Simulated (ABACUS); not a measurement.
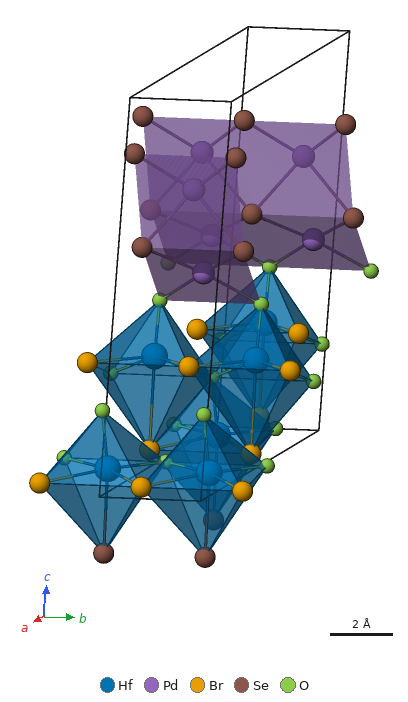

Fig. 1: The input geometry (polyhedral view of the cell 2 times as large as that of the calculation, set on its symmetry axes, seen slightly off an axis; polyhedra are completed across the faces of the cell). An atom can appear more than once, as a periodic image.

# Geometry relaxation, with input and output: Hf₂Pd₂Se₂Br₂O₃ (part 1 of 5)

The run: geometry relaxation of Hf₂Pd₂Se₂Br₂O₃ (11 atoms in the cell). Method and program: Kohn-Sham DFT of a periodic cell, PBE, PseudoDojo NC SR 0.4.1 PBE standard, no spin polarisation (ABACUS 3.10.1).

The structure was built on a prototype by a generator; it need not be a known phase.

Output:
```
ABACUS v3.10.1

               Atomic-orbital Based Ab-initio Computation at UStc

 ------------------------------------------------------------------------------------

 READING GENERAL INFORMATION
                           global_out_dir = OUT.Hf2Pd2Se2Br2O3/
                           global_in_card = INPUT
                               pseudo_dir = ./
                              orbital_dir = ./
                                    DSIZE = 8
                                    GSIZE = 1

 READING UNITCELL INFORMATION
                                    ntype = 5
                  lattice constant (Bohr) = 1.88973
              lattice constant (Angstrom) = 1

 READING ATOM TYPE 1
                               atom label = Hf
                      L=0, number of zeta = 3
                      L=1, number of zeta = 2
                      L=2, number of zeta = 2
                      L=3, number of zeta = 1
             number of atom for this type = 2

 READING ATOM TYPE 2
                               atom label = Pd
                      L=0, number of zeta = 3
                      L=1, number of zeta = 2
                      L=2, number of zeta = 2
                      L=3, number of zeta = 1
             number of atom for this type = 2

 READING ATOM TYPE 3
                               atom label = Br
                      L=0, number of zeta = 2
                      L=1, number of zeta = 2
                      L=2, number of zeta = 1
             number of atom for this type = 2

 READING ATOM TYPE 4
                               atom label = Se
                      L=0, number of zeta = 2
                      L=1, number of zeta = 2
                      L=2, number of zeta = 2
             number of atom for this type = 2

 READING ATOM TYPE 5
                               atom label = O
                      L=0, number of zeta = 2
                      L=1, number of zeta = 2
                      L=2, number of zeta = 1
             number of atom for this type = 3

                        TOTAL ATOM NUMBER = 11
DIRECT COORDINATES
    atom                   x                   y                   z     mag                  vx                  vy                  vz
taud_Hf1            0.0536406783        0.0536406783        0.9467372274  0.0000        0.0000000000        0.0000000000        0.0000000000
taud_Hf2            0.3946984474        0.3946984474        0.7086914510  0.0000        0.0000000000        0.0000000000        0.0000000000
taud_Pd1            0.8467630518        0.8467630518        0.4936819465  0.0000        0.0000000000        0.0000000000        0.0000000000
taud_Pd2            0.6752409620        0.6752409620        0.2573525161  0.0000        0.0000000000        0.0000000000        0.0000000000
taud_Br1            0.3818670833        0.3818670833        0.9454301998  0.0000        0.0000000000        0.0000000000        0.0000000000
taud_Br2            0.7269199304        0.7269199304        0.6909866105  0.0000        0.0000000000        0.0000000000        0.0000000000
taud_Se1            0.0513410187        0.0513410187        0.1609497070  0.0000        0.0000000000        0.0000000000        0.0000000000
taud_Se2            0.2149759276        0.2149759276        0.4143203044  0.0000        0.0000000000        0.0000000000        0.0000000000
taud_O1            0.4394932115        0.4394932115        0.5798826826  0.0000        0.0000000000        0.0000000000        0.0000000000
taud_O2            0.6277747032        0.6277747032        0.9437417450  0.0000        0.0000000000        0.0000000000        0.0000000000
taud_O3            0.9755949857        0.9755949857        0.7796356096  0.0000        0.0000000000        0.0000000000        0.0000000000

                          Volume (Bohr^3) = 1868.23
                             Volume (A^3) = 276.843

 Lattice vectors: (Cartesian coordinate: in unit of a_0)
             +6.51624            -1.71316          +0.0217239
             +6.51624            +1.71316          +0.0217239
             -3.36883                  +0            +12.3884
 Reciprocal vectors: (Cartesian coordinate: in unit of 2 pi/a_0)
           +0.0766618           -0.291859          +0.0208469
           +0.0766618           +0.291859          +0.0208469
         -0.000268862                  -0          +0.0806474
 The esolver type has been set to : ksdft_lcao

                PAO radial cut off (Bohr) = 7

 Read in pseudopotential file is Hf.upf
                     pseudopotential type = NC
          exchange-correlation functional = PBE
                 nonlocal core correction = 1
                        valence electrons = 12
                                     lmax = 3
                           number of zeta = 4
                     number of projectors = 8
                           L of projector = 0
                           L of projector = 0
                           L of projector = 1
                           L of projector = 1
                           L of projector = 2
                           L of projector = 2
                           L of projector = 3
                           L of projector = 3
                PAO radial cut off (Bohr) = 7

 Read in pseudopotential file is Pd.upf
                     pseudopotential type = NC
          exchange-correlation functional = PBE
                 nonlocal core correction = 1
                        valence electrons = 18
                                     lmax = 2
                           number of zeta = 3
                     number of projectors = 6
                           L of projector = 0
                           L of projector = 0
                           L of projector = 1
                           L of projector = 1
                           L of projector = 2
                           L of projector = 2
                PAO radial cut off (Bohr) = 7

 Read in pseudopotential file is Br.upf
                     pseudopotential type = NC
          exchange-correlation functional = PBE
                 nonlocal core correction = 1
                        valence electrons = 7
                                     lmax = 2
                           number of zeta = 2
                     number of projectors = 6
                           L of projector = 0
                           L of projector = 0
                           L of projector = 1
                           L of projector = 1
                           L of projector = 2
                           L of projector = 2
                PAO radial cut off (Bohr) = 7

 Read in pseudopotential file is Se.upf
                     pseudopotential type = NC
          exchange-correlation functional = PBE
                 nonlocal core correction = 1
                        valence electrons = 16
                                     lmax = 2
                           number of zeta = 3
                     number of projectors = 6
                           L of projector = 0
                           L of projector = 0
                           L of projector = 1
                           L of projector = 1
                           L of projector = 2
                           L of projector = 2
                PAO radial cut off (Bohr) = 7

 Read in pseudopotential file is O.upf
                     pseudopotential type = NC
          exchange-correlation functional = PBE
                 nonlocal core correction = 1
                        valence electrons = 6
                                     lmax = 2
                           number of zeta = 2
                     number of projectors = 5
                           L of projector = 0
                           L of projector = 0
                           L of projector = 1
                           L of projector = 1
                           L of projector = 2
     initial pseudo atomic orbital number = 76

 SETUP THE ELECTRONS NUMBER
            electron number of element Hf = 12
      total electron number of element Hf = 24
            electron number of element Pd = 18
      total electron number of element Pd = 36
            electron number of element Br = 7
      total electron number of element Br = 14
            electron number of element Se = 16
      total electron number of element Se = 32
             electron number of element O = 6
       total electron number of element O = 18
            AUTOSET number of electrons:  = 124
                           occupied bands = 62
                                   NLOCAL = 205
                                   NBANDS = 75
                                   NBANDS = 75
                                   NLOCAL = 205

%%%%%%%%%%%%%%%%%%%%%%%%%%%%%%%%%%%%%%%%%%%%%%%%%%%%%%%%%%%%%%%%%%%%%%%%%%%%%%%%%%%%%%%%%%%%%%%%%%%%%%%%%%
 Warning: the number of valence electrons in pseudopotential > 4 for Hf: [Xe] 4f14 5d2 6s2
 Warning: the number of valence electrons in pseudopotential > 10 for Pd: [Kr] 4d10
 Warning: the number of valence electrons in pseudopotential > 6 for Se: [Ar] 3d10 4s2 4p4
 Pseudopotentials with additional electrons can yield (more) accurate outcomes, but may be less efficient.
 If you're confident that your chosen pseudopotential is appropriate, you can safely ignore this warning.
%%%%%%%%%%%%%%%%%%%%%%%%%%%%%%%%%%%%%%%%%%%%%%%%%%%%%%%%%%%%%%%%%%%%%%%%%%%%%%%%%%%%%%%%%%%%%%%%%%%%%%%%%%

 SETUP THE PLANE WAVE BASIS
 energy cutoff for charge/potential (unit:Ry) = 400
            fft grid for charge/potential = [ 81, 81, 160 ]
                        fft grid division = [ 3, 3, 4 ]
        big fft grid for charge/potential = [ 27, 27, 40 ]
                                     nbxx = 3645
                                     nrxx = 131220

 SETUP PLANE WAVES FOR CHARGE/POTENTIAL
                    number of plane waves = 252401
                         number of sticks = 2539

 PARALLEL PW FOR CHARGE/POTENTIAL
     PROC   COLUMNS(POT)             PW
        1            317          31551
        2            317          31550
        3            317          31551
        4            317          31551
        5            318          31550
        6            318          31550
        7            318          31549
        8            317          31549
 --------------- sum -------------------
        8           2539         252401
                            number of |g| = 26693
                                  max |g| = 36.1821
                                  min |g| = 0.025108

----------- Double Check Mixing Parameters Begin ------------
mixing_type: broyden
mixing_beta: 0.7
mixing_gg0: 1
mixing_gg0_min: 0.1
mixing_ndim: 8
----------- Double Check Mixing Parameters End ------------

 LATTICE VECTORS: (CARTESIAN COORDINATE: IN UNIT OF A0)
             +6.51624            -1.71316          +0.0217239
             +6.51624            +1.71316          +0.0217239
             -3.36883                  +0            +12.3884
                       right hand lattice = 1
                                   NORM_A = 6.73772
                                   NORM_B = 6.73772
                                   NORM_C = 12.8383
                           ALPHA (DEGREE) = 104.517
                           BETA  (DEGREE) = 104.517
                           GAMMA (DEGREE) = 29.46

 The lattice vectors have been changed (STRU_SIMPLE.cif)

(for optimal symmetric configuration:)
                             BRAVAIS TYPE = 13
                     BRAVAIS LATTICE NAME = 13. Monoclinic A (base-center)
                                    ibrav = 13
                                    IBRAV = 13
                                  BRAVAIS = BASE CENTERED MONOLINIC CELL
                       LATTICE CONSTANT A = 13.0326
                                B/A RATIO = 0.262904
                                C/A RATIO = 1.20821
                                COS(BETA) = -0.616349
Original cell was already a primitive cell.
                        ROTATION MATRICES = 4
              PURE POINT GROUP OPERATIONS = 2
                   SPACE GROUP OPERATIONS = 2
                                       C2 = 0
                                       C3 = 0
                                       C4 = 0
                                       C6 = 0
                                       S1 = 1
                                       S3 = 0
                                       S4 = 0
                                       S6 = 0
                              POINT GROUP = C_1h
                                       C2 = 0
                                       C3 = 0
                                       C4 = 0
                                       C6 = 0
                                       S1 = 1
                                       S3 = 0
                                       S4 = 0
                                       S6 = 0
               POINT GROUP IN SPACE GROUP = C_1h

 SETUP K-POINTS
                                    nspin = 1
                   Input type of k points = Monkhorst-Pack(Gamma)
                                   nkstot = 16
                       right hand lattice = 1
(for reciprocal lattice: )
                             BRAVAIS TYPE = 13
                     BRAVAIS LATTICE NAME = 13. Monoclinic A (base-center)
                                    ibrav = 13
                       right hand lattice = 1
(for k-lattice: )
                             BRAVAIS TYPE = 13
                     BRAVAIS LATTICE NAME = 13. Monoclinic A (base-center)
                                    ibrav = 13
                       right hand lattice = 1
                        ROTATION MATRICES = 4
                               nkstot_ibz = 7
K-POINTS REDUCTION ACCORDING TO SYMMETRY
     IBZ    DIRECT_X    DIRECT_Y    DIRECT_Z  WEIGHT  ibz2bz
       1  0.00000000  0.00000000  0.00000000  0.0625       0
       2  0.25000000  0.00000000  0.00000000  0.2500       1
       3  0.50000000  0.00000000  0.00000000  0.1250       2
       4  0.25000000  0.25000000  0.00000000  0.1250       5
       5  0.50000000  0.25000000  0.00000000  0.2500       6
       6 -0.25000000  0.25000000  0.00000000  0.1250       7
       7  0.50000000  0.50000000  0.00000000  0.0625      10

                               nkstot now = 7
[... K-POINTS DIRECT COORDINATES: 7 rows ...]

           k-point number in this process = 7
       minimum distributed K point number = 7
[... stars of the k points ...]

[... K-POINTS CARTESIAN COORDINATES: 7 rows ...]

[... K-POINTS DIRECT COORDINATES: 7 rows ...]

 SETUP PLANE WAVES FOR WAVE FUNCTIONS
     energy cutoff for wavefunc (unit:Ry) = 100
              fft grid for wave functions = [ 81, 81, 160 ]
                    number of plane waves = 36499
                         number of sticks = 695

 PARALLEL PW FOR WAVE FUNCTIONS
     PROC   COLUMNS(POT)             PW
        1             87           4563
        2             87           4564
        3             87           4564
        4             87           4563
        5             87           4564
        6             86           4556
        7             87           4563
        8             87           4562
 --------------- sum -------------------
        8            695          36499

 SET NONLOCAL PSEUDOPOTENTIAL PROJECTORS
 SET NONLOCAL PSEUDOPOTENTIAL PROJECTORS
 SET NONLOCAL PSEUDOPOTENTIAL PROJECTORS
 SET NONLOCAL PSEUDOPOTENTIAL PROJECTORS
 SET NONLOCAL PSEUDOPOTENTIAL PROJECTORS
 max number of nonlocal projetors among all species is 8

 -------------------------------------------
 SELF-CONSISTENT
 -------------------------------------------

 SETUP SEARCHING RADIUS FOR PROGRAM TO SEARCH ADJACENT ATOMS
                  longest orb rcut (Bohr) = 8
   longest nonlocal projector rcut (Bohr) = 2.46
                     search radius (Bohr) = 20.9
              searching radius is (Bohr)) = 20.9
         searching radius unit is (Bohr)) = 1.89
                         PeriodicBoundary = 1
                        Radius(unit:lat0) = 11.1
                                   glayer = [ 5, 5, 2 ]
                             glayer_minus = [ 4, 4, 1 ]

Find the coordinate range of the input atom(unit:lat0).
                                  min_tau = [ -58, -13.7, -10.6 ]
                                  max_tau = [ 65.6, 13.7, 24.3 ]
                                BoxNumber = [ 9, 9, 3 ]

 SETUP EXTENDED REAL SPACE GRID FOR GRID INTEGRATION
                          real space grid = [ 81, 81, 160 ]
                 big cell numbers in grid = [ 27, 27, 40 ]
             meshcell numbers in big cell = [ 3, 3, 4 ]
                        extended fft grid = [ 35, 35, 14 ]
                dimension of extened grid = [ 98, 98, 69 ]
                            UnitCellTotal = 75
              Atom number in sub-FFT-grid = 8
    Local orbitals number in sub-FFT-grid = 153
                                ParaV.nnr = 38254
                                 init_chg = atomic

 LCAO ALGORITHM --------------- ION=   1  ELEC=   1--------------------------------

 Density error is 0.0994348145921
```

The PBE cell relaxation behind this (11 atoms in its input) needed 42 min (wall time) on 8 MPI ranks of Intel Xeon 6975P-C (Granite Rapids). The host was shared with other jobs.
